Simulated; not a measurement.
**NiTe2 monolayer (1T): phonon inputs changed**

Aim: a phonon run on NiTe2 monolayer (1T) at the usual settings, then tests of other inputs against it.

Calculated with an electronic-structure code; DFT PBEsol, scalar-relativistic, plane waves, PAW; PAW set soft_1.

## Step 1: Starting point

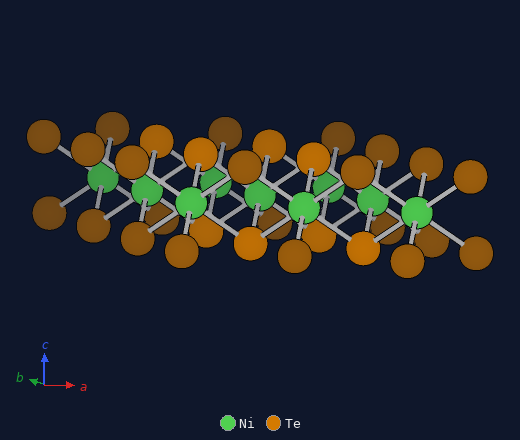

The cell as given, slightly off an axis (nickel green, tellurium orange). 2×2×1 cells are drawn. Some periodic images of atoms are drawn too.

The cell holds 3 atoms: 1 Ni and 2 Te. Cell: a = 3.701 Å, b = 3.701 Å, c = 30.424 Å, α = 90.0°, β = 90.0°, γ = 120.0°. It derives from NiTe2. Vacuum lies along c.

## Step 2: Zone-centre response

The cell comes from relaxations at this level that are not shown. The zone centre comes first: it holds the modes that light can see, as far as symmetry allows. No field response is asked, since the mesh shows no gap.

Input file input.yaml:

```yaml
crystal:
  lattice:
    - [3.7012049514, 0.0, 0.0]
    - [-1.8506024757, 3.2053375125, 0.0]
    - [0.0, 0.0, 30.424]
  atoms:
    - { symbol: Ni, position: [0.0, 0.0, 0.328687878] }
    - { symbol: Te, position: [0.3333333333, 0.6666666667, 0.3735279717] }
    - { symbol: Te, position: [0.6666666667, 0.3333333333, 0.2838477843] }
  periodic: [true, true, false]
kpoints:
  mp_grid: { grid: [18, 18, 1] }
hamiltonian:
  xc: pbesol
  pseudopotentials: { kind: paw, paw: { folder: soft_1 }, xc_functional: pbe }
scf:
  occupations: { method: methfessel_paxton, width: 0.2 }
output:
  eigenvalues: true
phonons:
  method: dfpt
```

On the command line:

```console
dft run input.yaml --threads 8 --pin off --max-ram 16384MiB --backend cpu --events-out ev --progress --plain --runs-dir out
```

Numbers of over 12 decimals in the logs are rounded to 6 here.

Log:

```text
Warning: crystal.symmetry: narrowed to the stabiliser of the run's FFT grids — unitary ops 12 → 6. A phonons.method: dfpt run fills in the rows of the dynamical matrix that it does not solve by its symmetry operations, which is exact only for operations that map its FFT grids onto themselves: filled in by any other, the frequencies could depend on the order in which like atoms are typed, or, by more than the grids' own error, on where the crystal sits among the grids' points. Excluded: 6 operations. The run can therefore solve more perturbations, solve them on more k-points, or both, and cost more. [rest of the remark cut]
Engine: dft, aarch64-unknown-linux-gnu
Pseudopotentials: kind: paw
Pseudopotential: Ni, paw, valence charge 18, recommended cutoff 420 eV (normal), soft_1/Ni.paw
Pseudopotential: Te, paw, valence charge 16, recommended cutoff 420 eV (normal), soft_1/Te.paw
Functional definition: PBEsol
  exchange = pbesol_x
  correlation = pbesol_c
Crystal: 3 atoms, lattice volume = 360.939 Å³
Basis set: ecut = 420 eV, 7085 PW (Γ), exchange–correlation on 50×50×432 points (8 copies of the dense FFT grid, shifted against one another)
Bands: 30, of which v1, the nominal top of the filled ones, is band 25 counted from 1 (24 counted from 0)
Symmetry: 12 space group operations
k-points: 91 of 324 (irreducible under 2 space group operations, time reversal used)
Non-local potential: Ni, projectors of the file, l = 0: 3, l = 1: 2, l = 2: 3, l = 3: 1
Non-local potential: Te, projectors of the file, l = 0: 2, l = 1: 2, l = 2: 2, l = 3: 1
PAW form: soft (Blöchl's): semilocal exchange-correlation on the pseudo side does not see the compensation charge
PAW frozen core: Ni, regenerated for the run's functional, and the local potential with it (the file was generated under x = pbe(κ = 0.804, μ = 0.219515), c = pbe(β = 0.066725))
PAW frozen core: Te, regenerated for the run's functional, and the local potential with it (the file was generated under x = pbe(κ = 0.804, μ = 0.219515), c = pbe(β = 0.066725))
PAW one-centre angular grid: Ni, 590 points (default); XC on 64 Gauss nodes
PAW one-centre angular grid: Te, 590 points (default); XC on 64 Gauss nodes
Initial density: superposition of atomic densities (neutral atoms: chi_scale 0, normalization atom)
Initial wavefunctions: pseudopotential atomic-orbital guess
Functional: x = pbesol(κ = 0.804, μ = 0.123457), c = pbesol(β = 0.046)
SCF iter   1: F=—  HF=-19610.488636 eV  |F-HF|=—  |Δ(HF+E_count)|=         —  Δρ=5.68e-2  dr2=1.45e1  ethr=3.10e-3  ⟨swp⟩=15.5  Hψ=19847  notcnv=0
preconditioner: auto → LDOS  [metal: Δε(μ)=0.009 eV  Ē_g=8.884 eV  σ=0.200 eV  W_gap=0.04  n_scr=24 (ndim 8)  ℏωp=9.2 eV  f_vac=0.772  D(μ)=2.83/eV (n_scr^D=10)  β→1.0]
SCF iter   2: F=—  HF=-19609.325213 eV  |F-HF|=—  |Δ(HF+E_count)|=    1.16e0  S|Δr|=    0.00e0  Δρ=6.40e-2  dr2=9.14e0  ethr=3.10e-3  ⟨swp⟩=5.0  Hψ=8049  notcnv=0  defer=5
SCF iter   3: F=—  HF=-19608.546020 eV  |F-HF|=—  |Δ(HF+E_count)|=   7.79e-1  S|Δr|=    0.00e0  Δρ=5.60e-3  dr2=8.48e-2  ethr=3.10e-3  ⟨swp⟩=3.4  Hψ=7028  notcnv=0  defer=5
SCF iter   4: F=—  HF=-19608.571168 eV  |F-HF|=—  |Δ(HF+E_count)|=   2.51e-2  S|Δr|=    0.00e0  Δρ=3.73e-3  dr2=3.34e-2  ethr=1.70e-4  ⟨swp⟩=3.3  Hψ=6680  notcnv=0  defer=5
SCF iter   5: F=—  HF=-19608.576892 eV  |F-HF|=—  |Δ(HF+E_count)|=   5.72e-3  S|Δr|=    0.00e0  Δρ=2.04e-3  dr2=1.27e-2  ethr=6.68e-5  ⟨swp⟩=3.6  Hψ=5733  notcnv=0  defer=5
SCF iter   6: F=—  HF=-19608.579766 eV  |F-HF|=—  |Δ(HF+E_count)|=   2.87e-3  S|Δr|=    0.00e0  Δρ=3.45e-4  dr2=5.21e-4  ethr=2.54e-5  ⟨swp⟩=2.2  Hψ=3480  notcnv=0  defer=5
SCF iter   7: F=—  HF=-19608.579808 eV  |F-HF|=—  |Δ(HF+E_count)|=   4.23e-5  S|Δr|=    0.00e0  Δρ=2.47e-4  dr2=1.53e-4  ethr=1.04e-6  ⟨swp⟩=3.1  Hψ=5333  notcnv=0  defer=5
SCF iter   8: F=—  HF=-19608.579819 eV  |F-HF|=—  |Δ(HF+E_count)|=   1.10e-5  S|Δr|=    0.00e0  Δρ=4.93e-5  dr2=6.91e-6  ethr=3.06e-7  ⟨swp⟩=2.6  Hψ=3965  notcnv=0  defer=5
SCF iter   9: F=—  HF=-19608.579830 eV  |F-HF|=—  |Δ(HF+E_count)|=   1.04e-5  S|Δr|=    0.00e0  Δρ=2.68e-6  dr2=2.82e-8  ethr=1.38e-8  ⟨swp⟩=3.1  Hψ=4496  notcnv=0  defer=5
SCF iter  10: F=—  HF=-19608.579886 eV  |F-HF|=—  |Δ(HF+E_count)|=   5.62e-5  S|Δr|=    0.00e0  Δρ=4.17e-6  dr2=4.01e-8  ethr=5.64e-11  ⟨swp⟩=4.1  Hψ=7010  notcnv=0  defer=5
SCF iter  11: F=—  HF=-19608.579886 eV  |F-HF|=—  |Δ(HF+E_count)|=   9.92e-9  S|Δr|=    0.00e0  Δρ=1.06e-6  dr2=2.64e-9  ethr=5.64e-11  ⟨swp⟩=2.3  Hψ=3392  notcnv=0  defer=5
SCF iter  12: F=—  HF=-19608.579886 eV  |F-HF|=—  |Δ(HF+E_count)|=   4.49e-9  S|Δr|=    0.00e0  Δρ=1.33e-7  dr2=5.37e-11  ethr=5.28e-12  ⟨swp⟩=2.6  Hψ=4970  notcnv=0  defer=5
SCF iter  13: F=-19608.579886 eV  HF=-19608.579886 eV  |F-HF|=2.36e-10  |Δ(HF+E_count)|=  2.04e-10  S|Δr|=    0.00e0  Δρ=2.76e-8  dr2=1.89e-12  ethr=1.00e-12  ⟨swp⟩=18.1  Hψ=22882  notcnv=0
SCF 1 converged in 13 iterations: F = -19608.579886 eV  dr2 = 1.89e-12
  greatest PAW one-centre occupation: 1.001 electrons in one spin orbital (limit 2), on the Ni atom at site 0 (counted from 0), in its partial waves of l = 1
DFPT response loops at Γ: preconditioner auto → none (partly filled bands, converged f_vac=0.775); β = 0.50; Broyden in place of MSR1
SCF converged after 13 iterations
Stability not checked: this state was not tested for a lower state beside it, because cold or Methfessel-Paxton smearing, or corrected tetrahedra, fill the levels in a way that the test cannot read (fill_not_monotonic; see scf.lower_state_search)
Free energy (F): -19608.579886 eV
Harris-Foulkes:  -19608.579886 eV  (|F-HF|=2.36e-10)
Internal energy: -19608.579327 eV  (E = F + TS)
E sigma→0 (E₀):  -19608.579746 eV
Entropy (-TS):   -0.000559 eV (-0.186 meV/atom)
Fermi energy:    -4.508228 eV
--- Per-component energies (eV) ---
  E_band       = -1660.002392
  E_kinetic    = 688.086308
  E_local      = -125506.513973  (includes V_loc(G=0)·N_el)
  E_nonlocal   = 20.267329
  E_hartree    = 62438.343826
  E_xc         = -356.083050
  E_vxc        = -350.287025  (∫ρ·V_xc dr)
  E_paw        = -10808.608066  (= ΣΔE_a)
  E_vpaw       = -1388.243846  (= ΣTr[D̂ρ^β])
  E_aug_tail   = 0.001061  (compensation charges beyond the density's cutoff)
  E_ewald      = 53914.980327
  E_core_change = 0.946912  (= ΣΔE_core)
  E_smearing   = -0.000559  (= −TS)
  E_closure    = -0.000000  (closes the sum)
  Σ components = -19608.579886   (vs F -19608.579886, Δ=0.00e0)
--- Band table (eV; the first three rows and the last of 91) ---
  k-point 0: bands = [... 21 lower, -6.3745, -5.4216, -3.9153, -3.9153, -2.7047, -2.7047, -0.6476 (-0.6491°), -0.3658, ... 1 higher]
  k-point 1: bands = [... 21 lower, -6.3939, -5.3650, -4.1959, -4.0153, -2.9463, -2.7137, -0.5895 (-0.5911°), -0.3047, ... 1 higher]
  k-point 2: bands = [... 21 lower, -6.4594, -5.2259, -4.8129, -4.2790, -3.4891, -2.7469, -0.4383 (-0.4400°), -0.1798, ... 1 higher]
  k-point 90: bands = [... 21 lower, -6.9315, -6.7301, -6.4673, -5.8666, -4.5950, -3.6042, 0.1772, 0.6888, ... 1 higher]
  ° read free of the cell's end (the report's vacuum.weakly_bound_levels)
--- Phonons (Γ-DFPT): 6 representative perturbations + reference, on 91 of 324 k-points (Σ response iterations 30) ---
  ASR residual: 6.845e-5 → 0.000e0 eV/Å²; symmetrization residual: 9.143e-6 eV/Å²
  The last average, over the group as it would stand without the narrowing to the FFT grids, took up to 7.126e-6 eV/Å² of the zone centre's force constants
  ASR residual per site (eV/Å²): 6.84e-5 2.37e-5 3.30e-5
  Γ frequencies (cm⁻¹): 0.00 0.00 0.00 108.43 108.43 138.80 236.57 236.57 244.73
  non-analytic LO–TO correction: not included (Born effective charges unavailable; polar crystals: no LO–TO splitting at Γ)
```

Elapsed: 2 min, on 8 threads of Arm Neoverse V2, shared host; peak memory 3.2 GiB; 15 min of CPU time.

The column dr2 measures how far the density is from self-consistency, as an energy; F and HF (Harris–Foulkes) agree once it is small.

This run has no spin polarisation, although Ni can carry a moment.

Numbers from this step:

```yaml
gap_on_the_k_mesh: 0 eV
sum_rule_residual_before_enforcement: 6.84e-5 eV/Å²
point_group: -3m
area_per_atom: 3.955 Å²
highest_optical_mode_at_the_zone_centre_no_lo_to_term: 244.7 cm⁻¹
lowest_optical_zone_centre_mode: 108.4 cm⁻¹
```

Patterns of degenerate modes are one choice out of their space. Modes at Γ, with each element's share of the kinetic energy:

```csv
mode,frequency (cm⁻¹),symmetry,Ni %,Te %
1,0.0,acoustic,19,81
2,0.0,acoustic,19,81
3,0.0,acoustic,19,81
4,108.4,Eg,0,100
5,108.4,Eg,0,100
6,138.8,A1g,0,100
7,236.6,Eu,81,19
8,236.6,Eu,81,19
9,244.7,A2u,81,19
```

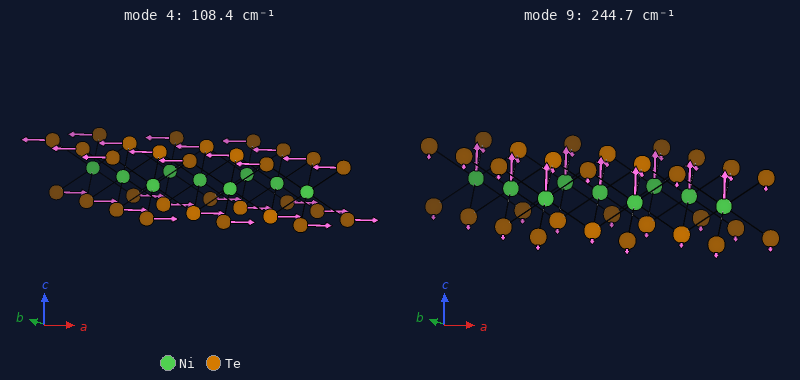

Displacement patterns of modes 4 and 9 at Γ; arrows are exaggerated. 2×2×1 cells are drawn. Some periodic images of atoms are drawn too.

Before it was imposed, the acoustic sum rule was missed by 6.8e-5 eV/Å². Small misses are needed for a sound result but don't prove that mesh and cutoff are converged. The lowest optical mode is real, 108 cm⁻¹.

## Step 3: The dispersion

Stability and thermal properties need the whole zone. Linear response on a 4×4×1 q mesh gives force constants as far as a supercell of that size would.

Changes to input.yaml since step 2:

```diff
@@ -11,3 +11,3 @@
 kpoints:
-  mp_grid: { grid: [18, 18, 1] }
+  mp_grid: { grid: [20, 20, 1] }
 hamiltonian:
@@ -21 +21,10 @@
   method: dfpt
+  qmesh: [4, 4, 1]
+  temperatures: { t_max: 1000, t_step: 50 }
+  qpath:
+    path:
+      - [0.0, 0.0, 0.0]
+      - [0.5, 0.0, 0.0]
+      - [0.33333333, 0.33333333, 0.0]
+      - [0.0, 0.0, 0.0]
+    npoints: 10
```

Log:

```text
[...]
Crystal: 3 atoms, lattice volume = 360.939 Å³
Basis set: ecut = 420 eV, 7085 PW (Γ), exchange–correlation on 50×50×432 points (8 copies of the dense FFT grid, shifted against one another)
Bands: 30, of which v1, the nominal top of the filled ones, is band 25 counted from 1 (24 counted from 0)
Symmetry: 12 space group operations
k-points: 44 of 400 (irreducible under 6 space group operations, time reversal used)
[...]
SCF iter   1: F=—  HF=-19610.490331 eV  |F-HF|=—  |Δ(HF+E_count)|=         —  Δρ=5.69e-2  dr2=1.46e1  ethr=3.10e-3  ⟨swp⟩=15.4  Hψ=9598  notcnv=0
[...]
SCF iter  13: F=-19608.578916 eV  HF=-19608.578916 eV  |F-HF|=7.28e-11  |Δ(HF+E_count)|=  2.40e-10  S|Δr|=    0.00e0  Δρ=4.49e-8  dr2=4.72e-12  ethr=1.00e-12  ⟨swp⟩=16.6  Hψ=11174  notcnv=0
SCF 1 converged in 13 iterations: F = -19608.578916 eV  dr2 = 4.72e-12
[...]
phonons: the bands overlap, so this run is a metal and interpolates without the dipole-dipole term. If the crystal is really an insulator or semiconductor, its LO-TO splitting is missing
NSCF: frozen V_eff on 44 k-points
[...]
DFPT response loops at q = (0, 0, 0) (fractional): preconditioner auto → none (partly filled bands, converged f_vac=0.775); β = 0.50; Broyden in place of MSR1
[...]
SCF converged after 13 iterations
[...]
Free energy (F): -19608.578916 eV
[...]
Internal energy: -19608.575417 eV  (E = F + TS)
E sigma→0 (E₀):  -19608.578041 eV
Entropy (-TS):   -0.003499 eV (-1.166 meV/atom)
Fermi energy:    -4.506094 eV
[...]
--- Band table (eV; the first three rows and the last of 44) ---
  k-point 0: bands = [... 21 lower, -6.3750, -5.4238, -3.9183, -3.9183, -2.7073, -2.7073, -0.6476 (-0.6490°), -0.3663, ... 1 higher]
  k-point 1: bands = [... 21 lower, -6.3906, -5.3776, -4.1491, -3.9999, -2.9065, -2.7145, -0.6001 (-0.6017°), -0.3149, ... 1 higher]
  k-point 2: bands = [... 21 lower, -6.4425, -5.2574, -4.6865, -4.2196, -3.3717, -2.7405, -0.4742 (-0.4759°), -0.2085, ... 1 higher]
  k-point 43: bands = [... 21 lower, -7.4905, -6.8559, -6.2897, -6.2392, -4.3432, -4.1238, -0.1251, 1.7021, ... 1 higher]
  ° read free of the cell's end (the report's vacuum.weakly_bound_levels)
--- Phonons (Γ-DFPT): 6 representative perturbations + reference (Σ response iterations 23) ---
  ASR residual: 8.454e-5 → 0.000e0 eV/Å²; symmetrization residual: 2.032e-5 eV/Å²
[...]
ASR residual per site (eV/Å²): 8.45e-5 3.02e-5 3.28e-5
  Γ frequencies (cm⁻¹): 0.00 0.00 0.00 106.18 106.18 132.19 235.98 235.98 244.21
--- Phonons (arbitrary-q DFPT): 4 irreducible q on the 4×4×1 mesh ---
  q = [0.0000, 0.0000, 0.0000] (star 1, of the zone-centre solve; hermiticity 3.88e-6, symmetrization 2.46e-11, taken by the last average 1.50e-7): -0.00 0.00 0.00 106.18 106.18 132.19 235.98 235.98 244.21
  q = [0.0000, 0.2500, 0.0000] (star 6, 9 solved perturbations on 210 of 400 k-point pairs; hermiticity 4.07e-6, symmetrization 8.97e-10, taken by the last average 6.54e-7): 27.05 44.99 68.76 101.09 107.84 135.85 235.49 237.13 239.26
[...]
q = [0.2500, 0.2500, 0.0000] (star 6, 6 solved perturbations in 1830 linear systems a pass and spin channel, the states on 400 of 400 k-point pairs; hermiticity 9.03e-6, symmetrization 4.40e-10, taken by the last average 1.05e-6): 48.30 74.95 85.58 91.46 109.02 127.79 234.27 235.08 242.40
  sum rule: each row above includes the acoustic sum rule's correction from the zone centre's row sums; it moved no ω² by more than (0.63 cm⁻¹)²
  mesh force constants: q→R imaginary residual 5.51e-18; ASR residual 8.454e-5 → 0.000e0 eV/Å²; symmetrization residual 3.553e-15 eV/Å²
  interpolated dispersion: 31 rows × 9 modes
  density of states and harmonic sums: on the 20×20×1 q-mesh, interpolated from the force constants of a 4×4×1 supercell (no non-analytic term)
  largest difference from the sums on the solved wave vectors: F 6.26e-2 eV, S 7.81e-5 and C_V 1.55e-5 eV/K
  zero-point energy: 0.075985 eV/cell   skipped modes (ω ≤ 0): 3   left out of the sums: 8.33e-4 of the cell's modes: C_V's classical limit lies that fraction below 3 k_B per atom; for a crystal, a wire or a layer, F and S can be off by more, and a phonons.interpolated_qmesh denser along its periods is the remedy for the sampling
```

It took 14 min on 8 threads; peak memory 8.7 GiB; 1.9 h of CPU time.

This step gave:

```
sum-rule residual before enforcement                       : 8.45e-5 eV/Å²
lowest frequency on the path                               : 0 cm⁻¹
highest frequency on the path or at a solved wavevector    : 246.6 cm⁻¹
mean frequency                                             : 136.3 cm⁻¹
highest optical mode at the zone centre (no LO-TO term)    : 244.2 cm⁻¹
lowest optical zone-centre mode                            : 106.2 cm⁻¹
lowest mode on the q mesh (acoustic modes at Γ apart)      : 27.05 cm⁻¹
zero-point energy per atom                                 : 25.33 meV
heat capacity at 300 K                                     : 23.81 J/(mol atoms K)
vibrational entropy at 300 K                               : 41.09 J/(mol atoms K)
edges of the widest gap between branches, on path and mesh : 136.6, 234.1 cm⁻¹
```

Frequencies (cm⁻¹) solved at each irreducible wavevector; negative means imaginary. Frequencies by wavevector, by row:

```csv
q in reciprocal lattice units,star,mode 1,mode 2,mode 3,mode 4,mode 5,mode 6,mode 7,mode 8,mode 9
0 0 0,1,0,0,0,106.2,106.2,132.2,236,236,244.2
0 0.25 0,6,27.1,45,68.8,101.1,107.8,135.8,235.5,237.1,239.3
0 -0.5 0,3,56.9,61.1,97.9,101.8,110.7,126.6,235,238.3,246.6
0.25 0.25 0,6,48.3,75,85.6,91.5,109,127.8,234.3,235.1,242.4
```

Symmetry leaves 4 wavevectors to solve. The lowest mode among them, the acoustic zeros apart, lies at q = (0, 0.25, 0) and is real, 27.1 cm⁻¹.

## Step 4: Test: another q mesh

The change under test: another q mesh. The response couples k to k + q. Against the base run the input also has a 18×18×1 k mesh and a cap on SCF iterations.

This step: DFT PBEsol, scalar-relativistic, plane waves, PAW.

Changes to input.yaml since step 3:

```diff
@@ -11,3 +11,3 @@
 kpoints:
-  mp_grid: { grid: [20, 20, 1] }
+  mp_grid: { grid: [18, 18, 1] }
 hamiltonian:
@@ -17,2 +17,3 @@
   occupations: { method: methfessel_paxton, width: 0.2 }
+  max_iter: 90
 output:
@@ -21,3 +22,3 @@
   method: dfpt
-  qmesh: [4, 4, 1]
+  qmesh: [5, 5, 3]
   temperatures: { t_max: 1000, t_step: 50 }
```

Log:

```text
Error: invalid value for `phonons.qmesh`: entry 3 is 3, along the vector that a slab does not repeat; type 1
```

It took 0.1 s on 8 threads; peak memory 0.1 GiB.

The program refused the input before any cycle.

The program's message: “Error: invalid value for `phonons.qmesh`: entry 3 is 3, along the vector that a slab does not repeat; type 1”

The fault put into the input: a q mesh that the k mesh doesn't hold.

[end of part 1 of 2]

[Logs are printed without paths, hosts, clocks, repeated set-up lines and the standing remarks that a program may print on its own settings, such as how far it seeks lower states.]

[Hosts, paths, dates, database ids (printed as entryN), source tags and the programs' standing remarks are cut or masked in the printed files.]
